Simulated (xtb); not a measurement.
**C2H6N2SSi (SMILES N#CC[SiH](N)S) at GFN2-xTB**

What is the vertical ionisation energy of C2H6N2SSi at GFN2-xTB? 

The calculation is run with xtb 6.7.1.

18 further runs of the same task are left out: 18 set aside as unsound or not needed.

### 1 The system as given

C2H6N2SSi: 12 atoms, total charge 0, spin state singlet. As SMILES, `N#CC[SiH](N)S`. The coordinates come from a GFN2-xTB relaxation. This is one conformer, not always the lowest.

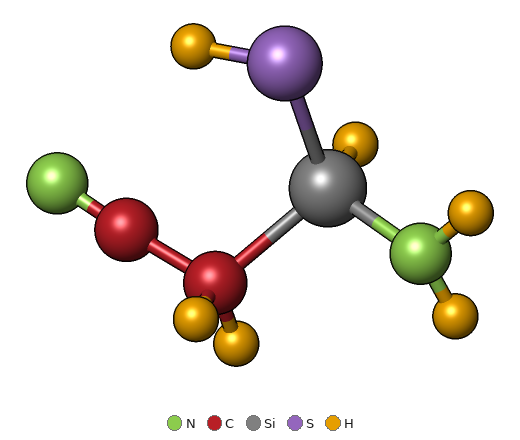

Viewed from a chosen angle; nitrogen green, carbon red, silicon grey, sulfur purple, hydrogen amber.

### 2 Energy and gradient at GFN2-xTB

Contents of .CHRG:

```
0
```

Contents of .UHF:

```
0
```

Contents of input.xyz:

```xyz
12
C2H6N2SSi
N      0.839680    -0.643830     2.947450
C      0.783560    -0.812230     1.816520
C      0.673920    -0.961270     0.402330
Si    -0.627060     0.264250    -0.291320
N     -0.447730     0.228730    -1.994590
S     -0.126000     2.283160     0.242810
H      0.383020    -1.986840     0.176250
H      1.649460    -0.772740    -0.048990
H     -1.937980    -0.050340     0.280990
H     -0.637130    -0.612400    -2.512700
H     -0.717230     1.040240    -2.525800
H      0.163490     2.023270     1.507060
```

Started as:

```sh
$ xtb input.xyz --grad --gfn 2 > run.log
```

What it wrote, cut to the lines that bear on the results:

```text
* xtb version 6.7.1
[...]
          :  # basis functions                  42          :
[...]
          :  # electrons                        34          :
[...]
          :  Hamiltonian                  GFN2-xTB          :
[...]
          :  net charge                          0          :
          :  unpaired electrons                  0          :
[...]
   *** convergence criteria satisfied after 14 iterations ***
[...]
         ::                     SUMMARY                     ::
         :::::::::::::::::::::::::::::::::::::::::::::::::::::
         :: total energy             -18.160267733599 Eh    ::
         :: gradient norm              0.000696066547 Eh/a0 ::
         :: HOMO-LUMO gap              4.721020841986 eV    ::
         ::.................................................::
         :: SCC energy               -18.416569132867 Eh    ::
         :: -> isotropic ES            0.043320454718 Eh    ::
         :: -> anisotropic ES          0.004067922824 Eh    ::
         :: -> anisotropic XC          0.016453539416 Eh    ::
         :: -> dispersion             -0.008897250870 Eh    ::
         :: repulsion energy           0.256301399268 Eh    ::
         :: add. restraining           0.000000000000 Eh    ::
         :: total charge               0.000000000000 e     ::
         :::::::::::::::::::::::::::::::::::::::::::::::::::::
[...]
        17        2.0000           -0.3838376             -10.4448 (HOMO)
        18                         -0.2103433              -5.7237 (LUMO)
[...]
     #   Z          covCN         q      C6AA      α(0)
     1   7 N        0.911    -0.272    27.036     7.520
     2   6 C        1.935     0.103    28.526     8.625
     3   6 C        3.701    -0.153    23.637     6.952
     4  14 Si       3.531     0.529    98.792    19.174
     5   7 N        2.542    -0.384    29.968     8.130
     6  16 S        1.799    -0.385   158.012    21.158
     7   1 H        0.925     0.046     2.367     2.406
     8   1 H        0.924     0.071     2.077     2.254
     9   1 H        0.918    -0.055     4.214     3.211
    10   1 H        0.861     0.163     1.316     1.797
    11   1 H        0.861     0.173     1.254     1.754
    12   1 H        0.923     0.164     1.303     1.785
[...]
     #   Z sym  total        # sym  WBO       # sym  WBO       # sym  WBO
 ---------------------------------------------------------------------------
     1   7 N    2.998 --     2 C    2.811
     2   6 C    3.946 --     1 N    2.811     3 C    1.104
     3   6 C    3.981 --     2 C    1.104     7 H    0.957     8 H    0.944
                             4 Si   0.785
     4  14 Si   3.881 --     5 N    1.195     6 S    0.968     9 H    0.861
                             3 C    0.785
     5   7 N    3.241 --     4 Si   1.195    10 H    0.963    11 H    0.959
     6  16 S    2.063 --     4 Si   0.968    12 H    0.957
     7   1 H    0.998 --     3 C    0.957
     8   1 H    0.995 --     3 C    0.944
     9   1 H    0.997 --     4 Si   0.861
    10   1 H    0.973 --     5 N    0.963
    11   1 H    0.969 --     5 N    0.959
[...]
molecular dipole:
                 x           y           z       tot (Debye)
 q only:       -0.610      -0.608      -1.451
   full:       -0.607      -1.105      -1.760       5.501
molecular quadrupole (traceless):
[...]
          | TOTAL ENERGY              -18.160267733599 Eh   |
          | GRADIENT NORM               0.000696066547 Eh/α |
          | HOMO-LUMO GAP               4.721020841986 eV   |
           -------------------------------------------------
[...]
```

Standard error:

```text
normal termination of xtb
```

It took 0.047 s on 1 thread of Intel Xeon Platinum 8488C (Sapphire Rapids), shared host.

### 3 The doublet cation at the same level

Contents of geom.xyz:

```xyz
12
C2H6N2SSi
N      0.839680    -0.643830     2.947450
C      0.783560    -0.812230     1.816520
C      0.673920    -0.961270     0.402330
Si    -0.627060     0.264250    -0.291320
N     -0.447730     0.228730    -1.994590
S     -0.126000     2.283160     0.242810
H      0.383020    -1.986840     0.176250
H      1.649460    -0.772740    -0.048990
H     -1.937980    -0.050340     0.280990
H     -0.637130    -0.612400    -2.512700
H     -0.717230     1.040240    -2.525800
H      0.163490     2.023270     1.507060
```

Started as:

```sh
$ xtb --grad --gfn 2 -c 1 -u 1 --json -- geom.xyz > out.txt
```

What it wrote, cut to the lines that bear on the results:

```text
* xtb version 6.7.1
[...]
          :  # basis functions                  42          :
[...]
          :  # electrons                        33          :
[...]
          :  Hamiltonian                  GFN2-xTB          :
[...]
          :  net charge                          1          :
          :  unpaired electrons                  1          :
[...]
   *** convergence criteria satisfied after 28 iterations ***
[...]
         ::                     SUMMARY                     ::
         :::::::::::::::::::::::::::::::::::::::::::::::::::::
         :: total energy             -17.663771074625 Eh    ::
         :: gradient norm              0.033073840537 Eh/a0 ::
         :: HOMO-LUMO gap              5.414790331924 eV    ::
         ::.................................................::
         :: SCC energy               -17.920072473894 Eh    ::
         :: -> isotropic ES            0.120577594823 Eh    ::
         :: -> anisotropic ES         -0.003660077496 Eh    ::
         :: -> anisotropic XC          0.014745230173 Eh    ::
         :: -> dispersion             -0.007897856258 Eh    ::
         :: repulsion energy           0.256301399268 Eh    ::
         :: add. restraining           0.000000000000 Eh    ::
         :: total charge               1.000000000000 e     ::
         :::::::::::::::::::::::::::::::::::::::::::::::::::::
[...]
        17        1.0674           -0.5975187             -16.2593 (HOMO)
        18                         -0.3985288             -10.8445 (LUMO)
[...]
molecular dipole:
                 x           y           z       tot (Debye)
 q only:       -0.771       0.598      -0.969
   full:       -0.765       0.482      -1.027       3.478
molecular quadrupole (traceless):
[...]
          | TOTAL ENERGY              -17.663771074625 Eh   |
          | GRADIENT NORM               0.033073840537 Eh/α |
          | HOMO-LUMO GAP               5.414790331924 eV   |
           -------------------------------------------------
[...]
```

Standard error:

```text
normal termination of xtb
```

Wall time 0.051 s (1 thread of Intel Xeon Platinum 8488C (Sapphire Rapids), shared host).

### 4 Summary of results

Level: GFN2-xTB.

| quantity | value |
| --- | --- |
| singlet C2H6N2SSi: total energy | -18.16027 Eh |
| singlet C2H6N2SSi: dipole moment | 5.50 D |
| singlet C2H6N2SSi: HOMO energy | -10.44 eV |
| singlet C2H6N2SSi: LUMO energy | -5.72 eV |
| singlet C2H6N2SSi: HOMO–LUMO gap | 4.72 eV |
| singlet C2H6N2SSi: dispersion energy | -23.36 kJ/mol |
| singlet C2H6N2SSi: largest force on an atom | 0.024 eV/Å |
| singlet C2H6N2SSi: mean polarisability (D4 model) | 84.8 bohr³ |
| doublet cation: total energy | -17.66377 Eh |
| doublet cation: HOMO energy (partly filled) | -16.26 eV |
| doublet cation: LUMO energy | -10.84 eV |
| doublet cation: dispersion energy | -20.74 kJ/mol |
| doublet cation: largest force on an atom | 1.123 eV/Å |
| doublet cation: mean polarisability (D4 model) | 80.7 bohr³ |
| vertical ionisation energy (to the doublet cation) | 13.510 eV |

What this shows: The vertical ionisation energy comes to 13.51 eV (1304 kJ/mol). No empirical shift is applied, and without it xTB methods put this difference several eV too high. Mulliken charges (singlet C2H6N2SSi) run from -0.39 on S6 to +0.53 on Si4.
